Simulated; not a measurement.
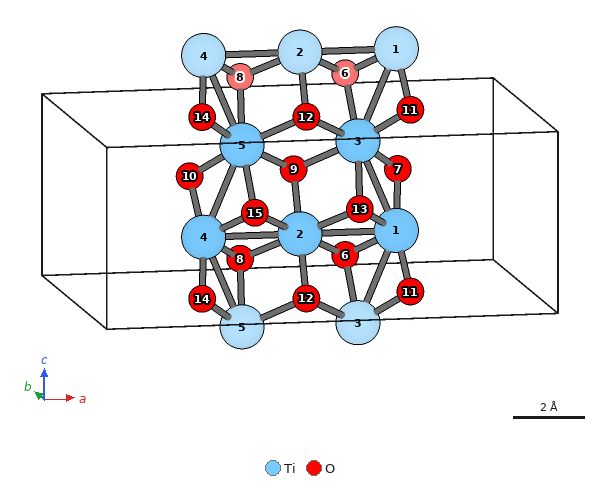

*The structure as given in the input (ball-and-stick view of the cell of the calculation, with the vacuum cut short, seen slightly off an axis; neighbours outside the cell are drawn fainter; atoms are numbered from 1 in the order of the input).*

## TiO2: single-point calculation

System: TiO2 (15 atoms in the cell).
Method: DFT, PBE, plane waves, PAW, no spin polarisation.

Figures and captions count atoms from 1; the log counts them from 0 in places.

**The program's output**
```
Engine: dft, x86_64-unknown-linux-gnu
Pseudopotentials: kind: paw
Pseudopotential: Ti, paw, valence charge 12, recommended cutoff 420 eV (normal), Ti.paw
Pseudopotential: O, paw, valence charge 6, recommended cutoff 420 eV (normal), O.paw
Functional definition: PBE
  parameter kappa = 0.804
  parameter beta = 0.06672455060314922
  exchange = pbe_x(kappa = kappa, mu = beta*pi^2/3)
  correlation = pbe_c(beta = beta)
Crystal: 15 atoms, lattice volume = 874.316 Å³
Basis set: ecut = 420 eV, 17127 PW (Γ), exchange–correlation on 216×150×72 points (8 copies of the dense FFT grid, shifted against one another)
Bands: 75, of which v1, the nominal top of the filled ones, is band 60 counted from 1 (59 counted from 0)
Symmetry: 4 space group operations
Space group: P2/m (ITA 10), of the structure as read, at distance tolerance 9.6e-5 Å
k-points: 4 of 7
Non-local potential: Ti, projectors of the file, l = 0: 3, l = 1: 2, l = 2: 3, l = 3: 1
Non-local potential: O, projectors of the file, l = 0: 2, l = 1: 2, l = 2: 1
PAW form: soft (Blöchl's): semilocal exchange-correlation on the pseudo side does not see the compensation charge
PAW one-centre angular grid: Ti, 590 points (default); XC on 64 Gauss nodes
PAW one-centre angular grid: O, 110 points (default); XC on 64 Gauss nodes
Initial density: superposition of atomic densities (neutral atoms: chi_scale 0, normalization atom), corrected by the library's trained network
Initial wavefunctions: pseudopotential atomic-orbital guess
Functional: x = pbe(κ = 0.804, μ = 0.2195149727645171), c = pbe(β = 0.06672455060314922)
SCF iter   1: F=—  HF=-18188.130269 eV  |F-HF|=—  |Δ(HF+E_count)|=         —  Δρ=2.97e-3  dr2=5.50e-2  ethr=1.77e-3  ⟨swp⟩=8.0  Hψ=1310  notcnv=0
preconditioner: auto → Resta (q_TF=auto, 1.959 Å⁻¹)  ε∞=2.4  [insulator: Δε(μ)=2.467 eV  Ē_g=9.348 eV  σ=0.050 eV  W_gap=1.00  n_scr=112 (ndim 8)  ℏωp=11.2 eV  f_vac=0.755  D(μ)=0.00/eV (n_scr^D=0)  ε∞_Penn≈2.4  vacuum switching on, ρ_ref=6.3e-3 e/Å³]
SCF iter   2: F=—  HF=-18188.152802 eV  |F-HF|=—  |Δ(HF+E_count)|=   2.25e-2  Δρ=2.83e-3  dr2=1.19e-1  ethr=4.59e-5  ⟨swp⟩=2.0  Hψ=609  notcnv=0  defer=39  κ⁻¹=1.0e0(r=1)
SCF iter   3: F=—  HF=-18188.134233 eV  |F-HF|=—  |Δ(HF+E_count)|=   1.86e-2  Δρ=9.97e-4  dr2=1.28e-2  ethr=4.59e-5  ⟨swp⟩=3.5  Hψ=619  notcnv=0  defer=39  κ⁻¹=1.8e-1(r=2)
SCF iter   4: F=—  HF=-18188.133878 eV  |F-HF|=—  |Δ(HF+E_count)|=   3.55e-4  Δρ=9.44e-4  dr2=8.54e-3  ethr=1.07e-5  ⟨swp⟩=2.0  Hψ=465  notcnv=0  defer=15  κ⁻¹=9.7e-2(r=3)
automatic band count: iteration 4 solves 69 bands in place of 75: the levels show a gap, and the empty bands left out lie too high to hold charge; the band table lists the bands solved (type scf.n_extra_bands for more)
SCF iter   5: F=—  HF=-18188.132447 eV  |F-HF|=—  |Δ(HF+E_count)|=   1.43e-3  Δρ=8.79e-5  dr2=9.00e-5  ethr=7.11e-6  ⟨swp⟩=2.0  Hψ=381  notcnv=0  defer=15  κ⁻¹=4.2e-3(r=4)
SCF iter   6: F=—  HF=-18188.132104 eV  |F-HF|=—  |Δ(HF+E_count)|=   3.43e-4  Δρ=1.47e-4  dr2=2.31e-4  ethr=7.50e-8  ⟨swp⟩=3.5  Hψ=570  notcnv=0  defer=15  κ⁻¹=1.3e-3(r=5)
SCF iter   7: F=—  HF=-18188.132069 eV  |F-HF|=—  |Δ(HF+E_count)|=   3.57e-5  Δρ=1.88e-5  dr2=3.63e-6  ethr=7.50e-8  ⟨swp⟩=2.0  Hψ=405  notcnv=0  defer=15  κ⁻¹=9.9e-5(r=6)
SCF iter   8: F=—  HF=-18188.132069 eV  |F-HF|=—  |Δ(HF+E_count)|=   1.26e-8  Δρ=1.73e-5  dr2=3.00e-6  ethr=3.02e-9  ⟨swp⟩=2.0  Hψ=471  notcnv=0  defer=15  κ⁻¹=4.0e-5(r=7)
SCF iter   9: F=—  HF=-18188.132068 eV  |F-HF|=—  |Δ(HF+E_count)|=   4.15e-7  Δρ=6.53e-6  dr2=4.21e-7  ethr=2.50e-9  ⟨swp⟩=2.0  Hψ=381  notcnv=0  defer=15  κ⁻¹=1.1e-5(r=7)
SCF iter  10: F=-18188.132068 eV  HF=-18188.132068 eV  |F-HF|=6.53e-8  |Δ(HF+E_count)|=   4.89e-8  Δρ=2.38e-6  dr2=7.14e-8  ethr=8.33e-11  ⟨swp⟩=12.5  Hψ=1189  notcnv=0
SCF 1 converged in 10 iterations: F = -18188.132068 eV  dr2 = 7.14e-8
  greatest PAW one-centre occupation: 0.999 electrons in one spin orbital (limit 2), on the Ti atom at site 1 (counted from 0), in its partial waves of l = 0
```

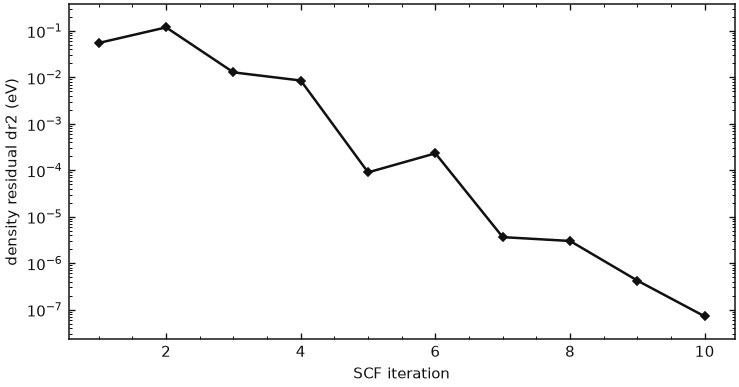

*Convergence of the self-consistent field: density residual dr2 against the SCF iteration.*

The residual falls unevenly and jumps up by a factor of two or more 2 times on the way down.

```
SCF converged after 10 iterations
Stability not checked: this state was not tested for a lower state beside it, because the mixer in use, unlike msr1, does not test its closes by its own steps (another_mixer; see scf.mixing.algorithm and scf.lower_state_search)
Free energy (F): -18188.132068 eV
Harris-Foulkes:  -18188.132068 eV  (|F-HF|=6.53e-8)
Internal energy: -18188.132068 eV  (E = F + TS)
E sigma→0 (E₀):  -18188.132068 eV
Fermi energy:    -2.970106 eV
--- Per-component energies (eV) ---
  E_band       = -2505.778621
  E_kinetic    = 3108.675291
  E_local      = -49762.809637  (includes V_loc(G=0)·N_el)
  E_nonlocal   = 497.381603
  E_hartree    = 23198.644818
  E_xc         = -1227.099575
  E_vxc        = -1553.190939  (∫ρ·V_xc dr)
  E_paw        = -6806.546220  (= ΣΔE_a)
  E_vpaw       = -1193.136473  (= ΣTr[D̂ρ^β])
  E_aug_tail   = 0.024564  (compensation charges beyond the density's cutoff)
  E_ewald      = 12803.597087
  E_smearing   = -0.000000  (= −TS)
  E_closure    = 0.000000  (closes the sum)
  Σ components = -18188.132068   (vs F -18188.132068, Δ=0.00e0)
--- Forces (eV/Å), atoms counted from 1 ---
  atom   1  Ti    -0.00208467     0.00000000     0.00000000
  atom   2  Ti     0.00000000    -0.00000000     0.00000000
  atom   3  Ti    -0.00522433    -0.00000000     0.00000000
  atom   4  Ti     0.00208467    -0.00000000     0.00000000
  atom   5  Ti     0.00522433     0.00000000     0.00000000
  atom   6  O      0.00162431    -0.00025432     0.00117671
  atom   7  O      0.00529009     0.00162276    -0.00164529
  atom   8  O     -0.00162431    -0.00025432     0.00117671
  atom   9  O     -0.00000000    -0.00557254     0.00041481
  atom  10  O     -0.00529009     0.00162276    -0.00164529
  atom  11  O      0.00529009    -0.00162276     0.00164529
  atom  12  O      0.00000000     0.00557254    -0.00041481
  atom  13  O      0.00162431     0.00025432    -0.00117671
  atom  14  O     -0.00529009    -0.00162276     0.00164529
  atom  15  O     -0.00162431     0.00025432    -0.00117671
  max |Σ_I F_I| component: 4.34e-19 eV/Å
--- Stress (GPa, compression-positive) ---
        0.011848      -0.000000      -0.000000
       -0.000000       0.003133      -0.000085
       -0.000000      -0.000085       0.010027
  P = ⅓ Tr σ = 0.0083 GPa (0.083 kbar)
--- Band table (eV) ---
  k-point 0: bands = ["-60.6600", "-60.5103", "-60.5092", "-60.3071", "-60.3052", "-37.2394", "-37.1477", "-37.0587", "-36.9006", "-36.8263", "-36.8228", "-36.7866", "-36.7733", "-36.7643", "-36.7054", "-36.6375", "-36.6348", "-36.6320", "-36.4396", "-36.4366", "-21.6372", "-21.1803", "-21.0332", "-20.8366", "-20.5700", "-20.3837", "-20.1635", "-19.7643", "-19.6224", "-19.4599", "-8.5717", "-8.0816", "-8.0400", "-7.9139", "-7.8993", "-7.7943", "-7.7061", "-7.6448", "-7.5377", "-7.4499", "-7.3071", "-6.9637", "-6.7732", "-6.7375", "-6.6301", "-6.4251", "-6.3973", "-6.2451", "-6.0525", "-5.8716", "-5.7263", "-5.6977", "-5.5447", "-5.1744", "-5.0604", "-4.9407", "-4.9345", "-4.3543", "-4.2811", "-4.1782", "-1.7620", "-1.3931", "-1.3582", "-1.0667", "-0.9528", "-0.8588", "-0.7689", "-0.6552", "-0.6417"]
  k-point 1: bands = ["-60.6595", "-60.5098", "-60.5080", "-60.3083", "-60.3063", "-37.2556", "-37.1258", "-37.0229", "-36.9003", "-36.8668", "-36.8293", "-36.7834", "-36.7734", "-36.7211", "-36.7147", "-36.6464", "-36.6361", "-36.6315", "-36.4522", "-36.4481", "-21.5930", "-21.2014", "-21.0030", "-20.8681", "-20.5313", "-20.3644", "-20.1980", "-19.7298", "-19.6523", "-19.5211", "-8.5240", "-8.2474", "-8.0277", "-7.9320", "-7.8287", "-7.8132", "-7.8102", "-7.5325", "-7.4882", "-7.3861", "-7.2452", "-6.9021", "-6.8472", "-6.8168", "-6.6930", "-6.3457", "-6.3349", "-6.2937", "-6.0265", "-5.8651", "-5.7858", "-5.6846", "-5.4777", "-5.1521", "-5.0439", "-4.9463", "-4.9391", "-4.4118", "-4.3879", "-4.2193", "-1.7309", "-1.3859", "-1.2774", "-1.0495", "-0.9795", "-0.8178", "-0.8146", "-0.6509", "-0.5835"]
  k-point 2: bands = ["-60.6584", "-60.5086", "-60.5054", "-60.3110", "-60.3087", "-37.2801", "-37.0674", "-36.9469", "-36.9279", "-36.8936", "-36.8334", "-36.7755", "-36.7678", "-36.7404", "-36.6862", "-36.6621", "-36.6498", "-36.6297", "-36.4820", "-36.4691", "-21.4759", "-21.2354", "-20.9559", "-20.9480", "-20.4247", "-20.3130", "-20.2549", "-19.7284", "-19.7075", "-19.6442", "-8.4948", "-8.4533", "-8.0607", "-7.9793", "-7.8370", "-7.7396", "-7.7147", "-7.4769", "-7.3995", "-7.2287", "-7.0798", "-7.0093", "-6.9873", "-6.7302", "-6.6761", "-6.4486", "-6.2943", "-6.2346", "-6.0959", "-5.8556", "-5.8139", "-5.6385", "-5.4949", "-5.1804", "-5.1648", "-4.9565", "-4.7632", "-4.5520", "-4.5013", "-4.2880", "-1.6595", "-1.2987", "-1.1663", "-1.1059", "-0.8509", "-0.8306", "-0.7607", "-0.6699", "-0.5147"]
  k-point 3: bands = ["-60.6575", "-60.5076", "-60.5033", "-60.3132", "-60.3106", "-37.2937", "-36.9977", "-36.9603", "-36.9121", "-36.8711", "-36.8230", "-36.7838", "-36.7703", "-36.7621", "-36.6899", "-36.6772", "-36.6619", "-36.6288", "-36.4954", "-36.4882", "-21.3357", "-21.2566", "-21.0716", "-20.9095", "-20.3443", "-20.2580", "-20.2185", "-19.8961", "-19.8037", "-19.6141", "-8.6468", "-8.4375", "-8.0945", "-8.0358", "-7.8168", "-7.6849", "-7.5749", "-7.3820", "-7.3496", "-7.1382", "-7.0850", "-6.9744", "-6.8808", "-6.7219", "-6.5598", "-6.5299", "-6.3387", "-6.2386", "-6.1837", "-6.1075", "-5.9048", "-5.5190", "-5.4901", "-5.3472", "-5.0705", "-4.9425", "-4.8324", "-4.5884", "-4.4767", "-4.2901", "-1.6046", "-1.3017", "-1.0139", "-0.9944", "-0.8571", "-0.8159", "-0.6840", "-0.6734", "-0.5203"]
```

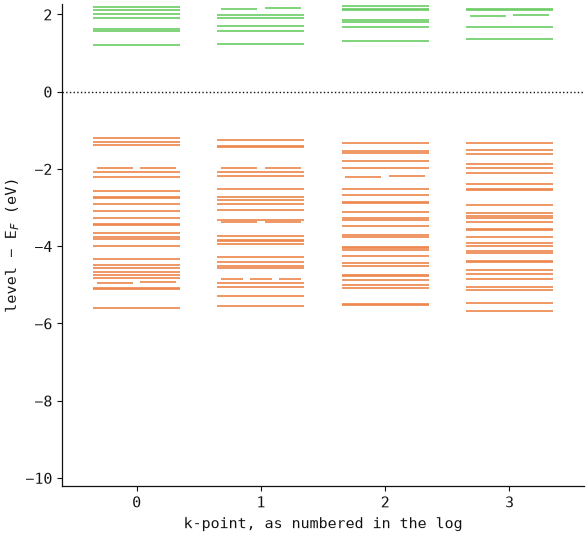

*Kohn–Sham levels near the Fermi level (dotted) at the few k-points that the log prints; levels within 0.02 eV of each other stand side by side.*

Among these points the highest filled and lowest empty levels are 2.42 eV apart, which is the gap on the mesh.

The run was set up as follows.

**Input**
```yaml
crystal:
  lattice:
    - [15.0, 0.0, 0.0]
    - [0.0, 11.2, 0.0]
    - [0.0, 0.0, 5.2042597071]
  atoms:
    - { symbol: Ti, position: [0.6850363186, 0.5, 0.3333333333] }
    - { symbol: Ti, position: [0.5, 0.5, 0.3333333333] }
    - { symbol: Ti, position: [0.6113035539, 0.5, 0.8333333333] }
    - { symbol: Ti, position: [0.3149636814, 0.5, 0.3333333333] }
    - { symbol: Ti, position: [0.3886964461, 0.5, 0.8333333333] }
    - { symbol: O, position: [0.6008225633, 0.5920602958, 0.1734634787] }
    - { symbol: O, position: [0.6999757006, 0.5784041446, 0.6419663397] }
    - { symbol: O, position: [0.3991774367, 0.5920602958, 0.1734634787] }
    - { symbol: O, position: [0.5, 0.5798674592, 0.6596745619] }
    - { symbol: O, position: [0.3000242994, 0.5784041446, 0.6419663397] }
    - { symbol: O, position: [0.6999757006, 0.4215958554, 0.0247003269] }
    - { symbol: O, position: [0.5, 0.4201325408, 0.0069921047] }
    - { symbol: O, position: [0.6008225633, 0.4079397042, 0.493203188] }
    - { symbol: O, position: [0.3000242994, 0.4215958554, 0.0247003269] }
    - { symbol: O, position: [0.3991774367, 0.4079397042, 0.493203188] }
basis:
  ecutwfc: 420
kpoints:
  mp_grid: { grid: [1, 1, 7] }
hamiltonian:
  xc: pbe
scf:
  occupations: { method: gaussian, width: 0.05 }
  mixing: { algorithm: anderson, beta: 0.9 }
output:
  forces: true
  eigenvalues: true
  stress: true
```

Run as:
```bash
dft run input.yaml --threads 4 --pin off --max-ram 11264MiB --backend cpu --events-out ev --progress --plain --runs-dir out
```

**Results in brief**

| quantity | value |
| --- | --- |
| outcome | converged |
| electrons treated | 120 |
| free energy | −18188.1321 eV |
| Fermi energy | −2.970 eV |
| gap on the k-point mesh | 2.42 eV |
| largest force (length of the vector) | 0.006 eV/Å |
| hardware | 4 threads of Intel Xeon (Granite Rapids), 32 GiB of memory available, shared host |
| wall time | 3.7 s (CPU time 13 s) |
| peak memory | 1.8 GiB |

**Notes**

Settings chosen away from the usual ones: scf.mixing.algorithm set to anderson; scf.mixing.beta set to 0.9.
